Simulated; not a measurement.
# 1 ML Co on Re(0001), hcp site, 2 substrate layers: parallel and opposed starts

Wanted: the moments of 1 ML Co on Re(0001), hcp site, 2 substrate layers and the energy of each order that was tried.

Calculated with an electronic-structure code; PBEsol; plane-wave spin-polarised DFT, collinear, PAW, self-consistent single point; PAW set soft_1.

**1. Set-up**

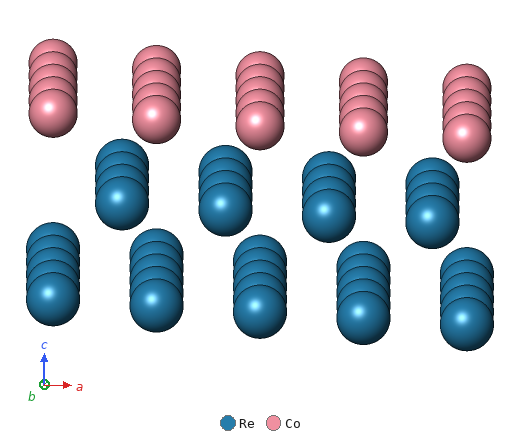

The cell as given, nearly edge on (rhenium blue, cobalt pink). 4×4×1 cells are drawn. Some periodic images of atoms are drawn too.

The cell holds 3 atoms: 2 Re and 1 Co. Cell: a = 2.761 Å, b = 2.761 Å, c = 18.322 Å, α = 90.0°, β = 90.0°, γ = 120.0°. pseudomorphic film on a typed substrate lattice, hard-sphere layer spacings, unrelaxed, 14 A of vacuum. Vacuum lies along c.

Structure file:

```cif
data_structure
_symmetry_space_group_name_H-M 'P 1'
_symmetry_Int_Tables_number 1
_cell_length_a 2.7608
_cell_length_b 2.7608
_cell_length_c 18.3215
_cell_angle_alpha 90.000
_cell_angle_beta 90.000
_cell_angle_gamma 120.000
_cell_volume 120.94
loop_
_atom_site_label
_atom_site_type_symbol
_atom_site_fract_x
_atom_site_fract_y
_atom_site_fract_z
_atom_site_occupancy
Re1 Re 0.00000 0.00000 0.38206 1
Re2 Re 0.66667 0.33333 0.50373 1
Co3 Co 0.00000 0.00000 0.61794 1
```

**2. Run 1 (ferro +)**

The first start has every moment pointing the same way.

The input, input.yaml:

```yaml
crystal:
  lattice:
    - [2.7608, 0.0, 0.0]
    - [-1.3804, 2.390923, 0.0]
    - [0.0, 0.0, 18.321546]
  atoms:
    - { symbol: Re, position: [0.0, 0.0, 0.382064] }
    - { symbol: Re, position: [0.666667, 0.333333, 0.503729] }
    - { symbol: Co, position: [0.0, 0.0, 0.617936], spin: 2.0 }
magnetization:
  spin_polarized: true
kpoints:
  mp_grid: { grid: [14, 14, 1] }
hamiltonian:
  xc: pbesol
  pseudopotentials: { kind: paw, paw: { folder: soft_1 }, xc_functional: pbe }
scf:
  occupations: { method: fermi_dirac, width: 0.1 }
  lower_state_search: "off"
checkpoint:
  write: ground.run
  compress: false
  write_wavefunctions: false
  write_every: 100000
output:
  write_density: true
  write_potential: true
  elf: true
  volumetric_format: npy
```

The run is started by

```sh
> dft run input.yaml --threads 4 --pin off --max-ram 8192MiB --backend cpu --events-out ev --progress --plain --runs-dir out
```

Numbers of over 12 decimals in the logs are rounded to 6 here.

The program printed:

```text
Warning: the atoms were moved onto the symmetric positions of the space group found under crystal.symmetry.tolerance 1.0e-5 (fractional; no operation is sought that the atoms, as they stand in a round, miss by more than twice it, and no atom is moved by as much as it), and the run uses the moved positions. Before a round's move an operation carried an atom to 1.84e-6 Å from where it should land, the largest such dist [...]
Engine: dft, aarch64-unknown-linux-gnu
Pseudopotentials: kind: paw
Pseudopotential: Re, paw, valence charge 15, recommended cutoff 420 eV (normal), soft_1/Re.paw
Pseudopotential: Co, paw, valence charge 17, recommended cutoff 420 eV (normal), soft_1/Co.paw
Functional definition: PBEsol
  exchange = pbesol_x
  correlation = pbesol_c
Crystal: 3 atoms, lattice volume = 120.938 Å³
Basis set: ecut = 420 eV, 2359 PW (Γ)
Bands: 30, of which v1, the nominal top of the filled ones, is band 24 counted from 1 (23 counted from 0)
Symmetry: 6 space group operations
Space group: P3m1 (ITA 156), of the structure as read, at distance tolerance 4.9e-5 Å
Magnetic group: BNS 156.49 (UNI 1279), of the structure as read, at distance tolerance 4.9e-5 Å
k-points: 24 of 196 (time reversal used)
Non-local potential: Re, projectors of the file, l = 0: 3, l = 1: 2, l = 2: 2, l = 3: 1
Non-local potential: Co, projectors of the file, l = 0: 3, l = 1: 2, l = 2: 3, l = 3: 1
PAW form: soft (Blöchl's): semilocal exchange-correlation on the pseudo side does not see the compensation charge
PAW frozen core: Re, regenerated for the run's functional, and the local potential with it (the file was generated under x = pbe(κ = 0.804, μ = 0.219515), c = pbe(β = 0.066725))
PAW frozen core: Co, regenerated for the run's functional, and the local potential with it (the file was generated under x = pbe(κ = 0.804, μ = 0.219515), c = pbe(β = 0.066725))
PAW one-centre angular grid: Re, 590 points (default); XC on 64 Gauss nodes
PAW one-centre angular grid: Co, 590 points (default); XC on 64 Gauss nodes
Initial density: superposition of atomic densities (neutral atoms: chi_scale 0, normalization atom)
Starting moments: Σ|m| = 2 μB on 1 of 3 sites
Initial wavefunctions: pseudopotential atomic-orbital guess
Functional: x = pbesol(κ = 0.804, μ = 0.123457), c = pbesol(β = 0.046)
SCF iter   1: F=—  HF=-26568.533277 eV  |F-HF|=—  |Δ(HF+E_count)|=         —  Δρ=8.05e-2 (↑2.50e-2 ↓8.05e-2)  dr2=3.17e1  dr2_m=1.16e0  M=1.198 μB ∫|m|=1.284 μB  β_m=0.30  ethr=3.10e-3  ⟨swp⟩=8.0  Hψ=7058  notcnv=0
preconditioner: auto → LDOS  [metal: Δε(μ)=0.026 eV  Ē_g=5.534 eV  σ=0.100 eV  W_gap=0.07  n_scr=12 (ndim 8)  ℏωp=16.2 eV  f_vac=0.554  D(μ)=4.24/eV (n_scr^D=14)]
spin=Collinear: LDOS preconditioning applied to the charge; magnetization (m = ρ↑ − ρ↓) channel mixes plain (no charge-response kernel on spin).
SCF iter   2: F=—  HF=-26567.556152 eV  |F-HF|=—  |Δ(HF+E_count)|=   9.77e-1  Δρ=5.91e-2 (↑1.99e-2 ↓5.91e-2)  dr2=2.28e1  dr2_m=5.23e-1  M=1.184 μB ∫|m|=1.283 μB  β_m=0.30  ethr=3.10e-3  ⟨swp⟩=2.4  Hψ=2640  notcnv=0  defer=5
SCF iter   3: F=—  HF=-26567.049947 eV  |F-HF|=—  |Δ(HF+E_count)|=   5.06e-1  Δρ=3.49e-2 (↑1.46e-2 ↓3.49e-2)  dr2=1.18e1  dr2_m=1.40e-1  M=1.190 μB ∫|m|=1.320 μB  β_m=0.30  ethr=3.10e-3  ⟨swp⟩=2.8  Hψ=2443  notcnv=0  defer=5
SCF iter   4: F=—  HF=-26566.886106 eV  |F-HF|=—  |Δ(HF+E_count)|=   1.64e-1  Δρ=8.28e-3 (↑8.28e-3 ↓6.48e-3)  dr2=1.11e-1  dr2_m=3.58e-2  M=1.474 μB ∫|m|=1.619 μB  β_m=1.00  ethr=3.10e-3  ⟨swp⟩=2.2  Hψ=2079  notcnv=0  defer=1
SCF iter   5: F=—  HF=-26566.889952 eV  |F-HF|=—  |Δ(HF+E_count)|=   3.85e-3  Δρ=5.64e-3 (↑3.34e-3 ↓5.64e-3)  dr2=3.15e-2  dr2_m=1.38e-2  M=1.534 μB ∫|m|=1.732 μB  β_m=1.00  ethr=2.35e-4  ⟨swp⟩=2.0  Hψ=2277  notcnv=0  defer=1
SCF iter   6: F=—  HF=-26566.906139 eV  |F-HF|=—  |Δ(HF+E_count)|=   1.62e-2  Δρ=1.70e-3 (↑1.35e-3 ↓1.70e-3)  dr2=1.27e-3  dr2_m=1.75e-3  M=1.562 μB ∫|m|=1.776 μB  β_m=1.00  ethr=6.71e-5  ⟨swp⟩=2.0  Hψ=2340  notcnv=0  defer=1
SCF iter   7: F=—  HF=-26566.915567 eV  |F-HF|=—  |Δ(HF+E_count)|=   9.43e-3  Δρ=2.41e-3 (↑8.88e-4 ↓2.41e-3)  dr2=8.28e-3  dr2_m=2.50e-3  M=1.597 μB ∫|m|=1.819 μB  β_m=1.00  ethr=2.71e-6  ⟨swp⟩=3.2  Hψ=2968  notcnv=0  defer=1
SCF iter   8: F=—  HF=-26566.922530 eV  |F-HF|=—  |Δ(HF+E_count)|=   6.96e-3  Δρ=1.16e-3 (↑5.49e-4 ↓1.16e-3)  dr2=1.44e-3  dr2_m=6.74e-4  M=1.616 μB ∫|m|=1.842 μB  β_m=1.00  ethr=2.71e-6  ⟨swp⟩=1.9  Hψ=1757  notcnv=0  defer=1
SCF iter   9: F=—  HF=-26566.927716 eV  |F-HF|=—  |Δ(HF+E_count)|=   5.19e-3  Δρ=9.90e-4 (↑4.31e-4 ↓9.90e-4)  dr2=1.02e-3  dr2_m=5.30e-4  M=1.634 μB ∫|m|=1.862 μB  β_m=0.30  ethr=2.71e-6  ⟨swp⟩=2.0  Hψ=1680  notcnv=0  defer=1
Mixer restart at iter 9: flushing history
spin-set hold released at iteration 9 (site moments contracting): the magnetisation degrees of freedom join the quasi-Newton model from the next iteration; the mixer history was flushed
SCF iter  10: F=—  HF=-26566.931669 eV  |F-HF|=—  |Δ(HF+E_count)|=   3.95e-3  Δρ=1.68e-3 (↑6.98e-4 ↓1.68e-3)  dr2=3.76e-3  dr2_m=1.53e-3  M=1.650 μB ∫|m|=1.880 μB  β_m=0.65  ethr=2.16e-6  ⟨swp⟩=2.0  Hψ=1726  notcnv=0  defer=1
SCF iter  11: F=—  HF=-26566.935527 eV  |F-HF|=—  |Δ(HF+E_count)|=   3.86e-3  Δρ=2.54e-3 (↑9.58e-4 ↓2.54e-3)  dr2=1.10e-2  dr2_m=3.31e-3  M=1.677 μB ∫|m|=1.911 μB  β_m=0.36  ethr=2.16e-6  ⟨swp⟩=2.0  Hψ=2556  notcnv=0  defer=1
SCF iter  12: F=—  HF=-26566.935761 eV  |F-HF|=—  |Δ(HF+E_count)|=   2.34e-4  Δρ=1.02e-3 (↑2.04e-4 ↓1.02e-3)  dr2=4.05e-3  dr2_m=2.70e-4  M=1.695 μB ∫|m|=1.935 μB  β_m=0.91  ethr=2.16e-6  ⟨swp⟩=2.0  Hψ=1870  notcnv=0  defer=1
SCF iter  13: F=—  HF=-26566.937038 eV  |F-HF|=—  |Δ(HF+E_count)|=   1.28e-3  Δρ=4.95e-4 (↑1.82e-4 ↓4.95e-4)  dr2=4.15e-4  dr2_m=3.81e-5  M=1.720 μB ∫|m|=1.965 μB  β_m=0.88  ethr=2.16e-6  ⟨swp⟩=2.2  Hψ=2615  notcnv=0  defer=1
SCF iter  14: F=—  HF=-26566.937122 eV  |F-HF|=—  |Δ(HF+E_count)|=   8.41e-5  Δρ=6.66e-4 (↑3.90e-4 ↓6.66e-4)  dr2=1.02e-3  dr2_m=2.41e-5  M=1.724 μB ∫|m|=1.969 μB  β_m=0.63  ethr=8.84e-7  ⟨swp⟩=2.6  Hψ=2788  notcnv=0  defer=1  recentre
SCF iter  15: F=—  HF=-26566.937013 eV  |F-HF|=—  |Δ(HF+E_count)|=   1.09e-4  Δρ=2.51e-5 (↑2.30e-5 ↓2.51e-5)  dr2=2.59e-6  dr2_m=3.36e-7  M=1.721 μB ∫|m|=1.966 μB  β_m=0.63  ethr=8.84e-7  ⟨swp⟩=2.8  Hψ=2771  notcnv=0  defer=1
SCF iter  16: F=—  HF=-26566.937026 eV  |F-HF|=—  |Δ(HF+E_count)|=   1.29e-5  Δρ=2.96e-5 (↑1.25e-5 ↓2.96e-5)  dr2=2.16e-6  dr2_m=1.98e-7  M=1.721 μB ∫|m|=1.967 μB  β_m=0.75  ethr=5.51e-9  ⟨swp⟩=3.1  Hψ=2659  notcnv=0  defer=1
SCF iter  17: F=—  HF=-26566.937026 eV  |F-HF|=—  |Δ(HF+E_count)|=   2.84e-7  Δρ=1.68e-5 (↑5.39e-6 ↓1.68e-5)  dr2=1.03e-6  dr2_m=4.47e-8  M=1.721 μB ∫|m|=1.967 μB  β_m=0.76  ethr=4.59e-9  ⟨swp⟩=1.7  Hψ=1662  notcnv=0  defer=1
SCF iter  18: F=—  HF=-26566.937026 eV  |F-HF|=—  |Δ(HF+E_count)|=   3.05e-8  Δρ=1.16e-5 (↑3.13e-6 ↓1.16e-5)  dr2=4.31e-7  dr2_m=2.21e-8  M=1.721 μB ∫|m|=1.967 μB  β_m=0.65  ethr=2.19e-9  ⟨swp⟩=1.2  Hψ=1475  notcnv=0  defer=1
SCF iter  19: F=-26566.937026 eV  HF=-26566.937026 eV  |F-HF|=1.28e-8  |Δ(HF+E_count)|=   3.33e-9  Δρ=1.31e-6 (↑6.05e-7 ↓1.31e-6)  dr2=1.39e-8  dr2_m=6.96e-10  M=1.721 μB ∫|m|=1.967 μB  ethr=2.13e-10  ⟨swp⟩=3.6  Hψ=4674  notcnv=0
SCF 1 converged in 19 iterations: F = -26566.937026 eV  dr2 = 1.39e-8
  greatest PAW one-centre occupation: 1.002 electrons in one spin orbital (limit 2), on the Co atom at site 2 (counted from 0), in its partial waves of l = 1
WARN: The output density's exchange-correlation potential varies sharply where the density is thin. Do not read a vacuum level from v_tot or v_xc, or from such a field of the output density. On a cell that repeats whose density bears no net charge and no dipole along the vacuum's axis use v_es (v_loc + v_h of the components); under efield.dipole_correction with no amplitude use v_es + v_field, which holds any externa [...]
SCF converged after 19 iterations
Magnetization: 1.7214 μB (24.3607 up, 22.6393 down)
Absolute magnetization: 1.9689 μB (∫|ρ↑−ρ↓|, with the PAW one-centre terms)
Spin contamination: 0.1703 ħ² per cell (⟨S²⟩ above its minimum at these occupations)
Per-site moments (μB) at R_I (Å): [(0.107889, 1.130394), (0.029535, 1.085041), (1.622509, 1.085041)]
Free energy (F): -26566.937026 eV
Harris-Foulkes:  -26566.937026 eV  (|F-HF|=1.28e-8)
Internal energy: -26566.796788 eV  (E = F + TS)
E sigma→0 (E₀):  -26566.866907 eV
Entropy (-TS):   -0.140238 eV (-46.746 meV/atom)
Fermi energy:    4.360483 eV
--- Per-component energies (eV) ---
  E_band       = -1209.419590
  E_kinetic    = 1327.709794
  E_local      = -44487.106901  (includes V_loc(G=0)·N_el)
  E_nonlocal   = 604.802799
  E_hartree    = 21449.568959
  E_xc         = -793.740055
  E_vxc        = -690.004394  (∫ρ·V_xc dr)
  E_paw        = -18692.685320  (= ΣΔE_a)
  E_vpaw       = -863.962287  (= ΣTr[D̂ρ^β])
  E_aug_tail   = 0.000086  (compensation charges beyond the density's cutoff)
  E_ewald      = 14023.998776
  E_core_change = 0.655073  (= ΣΔE_core)
  E_smearing   = -0.140238  (= −TS)
  E_closure    = 0.000000  (closes the sum)
  Σ components = -26566.937026   (vs F -26566.937026, Δ=0.00e0)
--- Band table (eV; the first three rows and the last of 48) ---
  k-point 0 ↑: bands = [... 20 lower, 2.4605, 3.2446, 3.2446, 3.3954, 3.3954, 3.6837, 5.0022, 5.7859, ... 2 higher]
  k-point 1 ↑: bands = [... 20 lower, 2.5401, 3.0207, 3.2815, 3.3675, 3.4970, 3.7283, 4.8275, 5.7095, ... 2 higher]
  k-point 2 ↑: bands = [... 20 lower, 2.6757, 2.7308, 3.0519, 3.6081, 3.6657, 3.9296, 4.7408, 5.5751, ... 2 higher]
  k-point 23 ↓: bands = [... 20 lower, 3.5113, 3.6443, 4.3951, 5.2282, 5.7796, 6.5019, 6.8752, 9.5943, ... 2 higher]
```

Wall time 11 s (4 threads of Arm Neoverse V1, shared host); peak memory 0.5 GiB.

In the SCF lines HF is the Harris–Foulkes energy and dr2 the Hartree energy of the density residual, in eV; the loop may stop once dr2 is under the threshold and the program's other checks hold. Hψ counts applications of the Hamiltonian.

Site moment by atom:

```tsv
atom	site moment (μB)
Re1	0.11
Re2	0.03
Co3	1.62
```

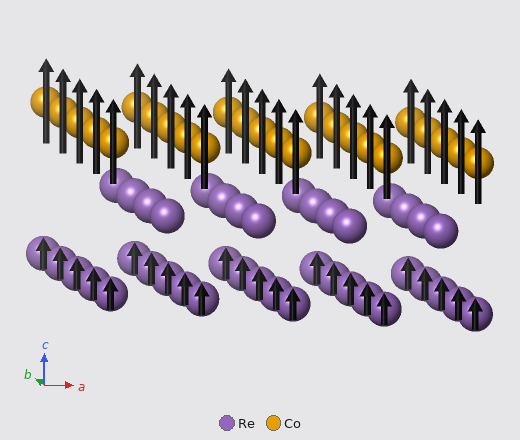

Site moment as arrows, the longest 1.62 μB. Up and down stand for the sign. Arrows give size and sign along the axis of quantisation, drawn up and down the page. Each arrow also spans its atom, so small moments look longer than they are. 4×4×1 cells are drawn. Some periodic images of atoms are drawn too.

The run ends ferromagnetic, with moments up to 1.62 μB.

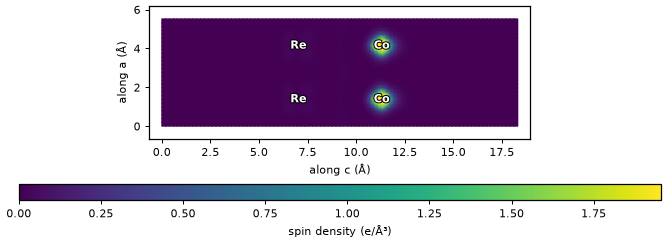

Spin density in the ca plane at fractional y = 0.000, with atoms of Re and Co within 0.2 Å of it. The map starts off the cell's origin, so that atoms lie inside it.

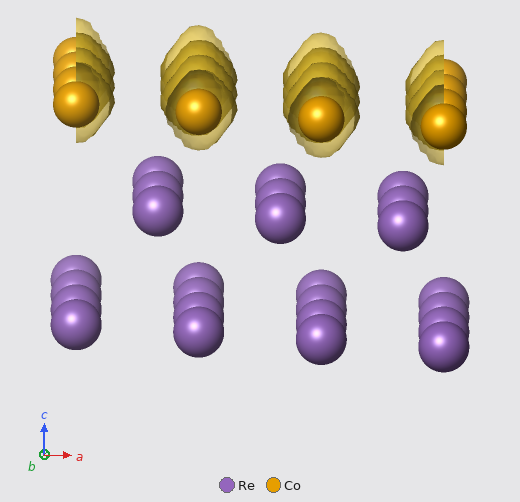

Surface of spin density = 0.2 e/Å³, which holds about 70 % of the integral of its size. 3×3×1 cells are drawn.

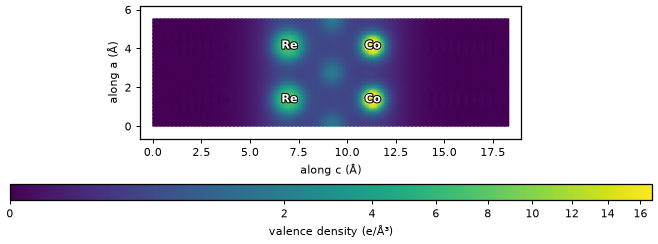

Valence density in the ca plane at fractional y = 0.000, with atoms of Re and Co within 0.2 Å of it. It is the smooth field of the valence electrons, not physical close to the nuclei. The map starts off the cell's origin, so that atoms lie inside it. The colour scale is stretched toward low values.

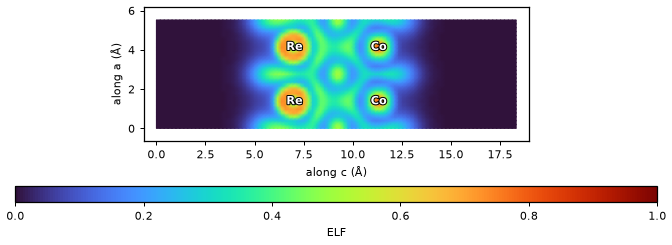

ELF in the ca plane at fractional y = 0.000, with atoms of Re and Co within 0.2 Å of it. It is the smooth field of the valence electrons, not physical close to the nuclei. The map starts off the cell's origin, so that atoms lie inside it.

**3. Run 2 (antiferro q=(0,1/2,0) +−)**

Wavevectors q are in fractions of the reciprocal vectors of the first cell as typed.

Now an order with opposed moments, at the same cutoff and smearing.

The cell is doubled to 6 atoms to hold this order.

input.yaml, the sections that differ from step 2:

```yaml
crystal:
  lattice:
    - [2.7608, 0.0, 0.0]
    - [-2.7608, 4.781846, 0.0]
    - [0.0, 0.0, 18.321546]
  atoms:
    - { symbol: Re, position: [0.0, 0.0, 0.382064] }
    - { symbol: Re, position: [0.0, 0.5, 0.382064] }
    - { symbol: Re, position: [0.666667, 0.1666665, 0.503729] }
    - { symbol: Re, position: [0.666667, 0.6666665, 0.503729] }
    - { symbol: Co, position: [0.0, 0.0, 0.617936], spin: 2.0 }
    - { symbol: Co, position: [0.0, 0.5, 0.617936], spin: -2.0 }
kpoints:
  mp_grid: { grid: [14, 7, 1] }
# magnetization, hamiltonian, scf, checkpoint: as in step 2
# output: removed
```

The program printed:

```text
[...]
Crystal: 6 atoms, lattice volume = 241.876 Å³
Basis set: ecut = 420 eV, 4719 PW (Γ)
Bands: 59, of which v1, the nominal top of the filled ones, is band 47 counted from 1 (46 counted from 0)
Symmetry: 2 space group operations
[...]
k-points: 32 of 98 (time reversal used)
[...]
Starting moments: Σ|m| = 4 μB on 2 of 6 sites
Starting magnetic order: antiferromagnet; a translation exchanges its spin sublattices: spin-degenerate at every k-point
[...]
SCF iter   1: F=—  HF=-53136.995167 eV  |F-HF|=—  |Δ(HF+E_count)|=         —  Δρ=6.47e-2 (↑6.47e-2 ↓6.47e-2)  dr2=7.01e1  dr2_m=3.01e0  M=0.000 μB ∫|m|=2.157 μB  β_m=0.30  ethr=3.10e-3  ⟨swp⟩=8.6  Hψ=8506  notcnv=0  defer=9
[...]
SCF iter  20: F=-53133.789880 eV  HF=-53133.789880 eV  |F-HF|=7.86e-9  |Δ(HF+E_count)|=   3.17e-7  Δρ=1.14e-6 (↑1.14e-6 ↓1.14e-6)  dr2=1.15e-8  dr2_m=1.09e-9  M=0.000 μB ∫|m|=3.272 μB  ethr=1.06e-10  ⟨swp⟩=1.0  Hψ=4688  notcnv=0
SCF 1 converged in 20 iterations: F = -53133.789880 eV  dr2 = 1.15e-8
[...]
SCF converged after 20 iterations
Magnetization: 0.0000 μB (47.0000 up, 47.0000 down)
Absolute magnetization: 3.2829 μB (∫|ρ↑−ρ↓|, with the PAW one-centre terms)
[...]
Per-site moments (μB) at R_I (Å): [(0.00269755, 1.130394), (-0.00269755, 1.130394), (-0.000475075, 1.085041), (0.000475075, 1.085041), (1.435961, 1.085041), (-1.435961, 1.085041)]
Free energy (F): -53133.789880 eV
[...]
Internal energy: -53133.497012 eV  (E = F + TS)
E sigma→0 (E₀):  -53133.643446 eV
Entropy (-TS):   -0.292868 eV (-48.811 meV/atom)
Fermi energy:    4.368629 eV
[...]
```

It took 21 s on 4 threads; peak memory 0.9 GiB.

Site moment by atom:

```tsv
atom	site moment (μB)
Re1	0.00
Re2	0.00
Re3	0.00
Re4	0.00
Co5	1.44
Co6	-1.44
```

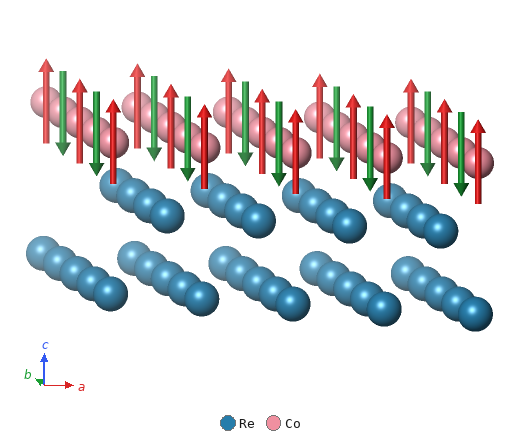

Site moment as arrows, the longest 1.44 μB. Up and down stand for the sign. Arrows give size and sign along the axis of quantisation, drawn up and down the page. The two directions have two colours. 4×2×1 cells are drawn. Some periodic images of atoms are drawn too.

The run ends antiferromagnetic, with moments up to 1.44 μB, 14.0 meV an atom above the first run in free energy.

**4. Ranking**

Lowest of the starts tried; no proof of the ground state. Ranking, by row:

```tsv
typed order	final state	order kept	energy over the lowest (meV an atom)	energy (meV a magnetic atom)	largest moment (μB)	net moment (μB a cell)	atoms
ferro +	ferromagnetic	yes	0	0	1.623	1.721	3
antiferro q=(0,1/2,0) +-	antiferromagnetic	yes	14.03	42.09	1.436	0	6
```

**5. Results**

* lowest state found: ferromagnetic (typed ferro +)
* largest site moment in that state: 1.62 μB
* net moment a cell in that state: 1.72 μB
* next state: antiferromagnetic, 42.1 meV a magnetic atom higher

What this shows: Of the runs that finished, the ferromagnetic state from the start «ferro +» lies lowest, with moments up to 1.62 μB, 42 meV a magnetic atom below the next, an antiferromagnetic state. The moment on Co3 and its copies runs from 1.44 to 1.62 μB over the orders, a modest change.

What this leaves open: Only free energies at a smearing of 0.1 eV are compared; with states at the Fermi level the differences shift at zero width. Only the starts of this study were tried; further patterns, canted and longer-period orders are not in the ranking. The program's own search for lower states was off in the run that this rests on.

[Logs and program files are shortened in this print: banners, set-up blocks, solver, clock and traceback lines can be left out without a mark of their own.]

[Logs are printed without paths, hosts, clocks, repeated set-up lines and the standing remarks that a program may print on its own settings, such as how far it seeks lower states.]

[Hosts, paths, dates, database ids (printed as entryN), source tags and the programs' standing remarks are cut or masked in the printed files.]

[Where a cell is said to come from a database of computed structures, the database is the Materials Project.]
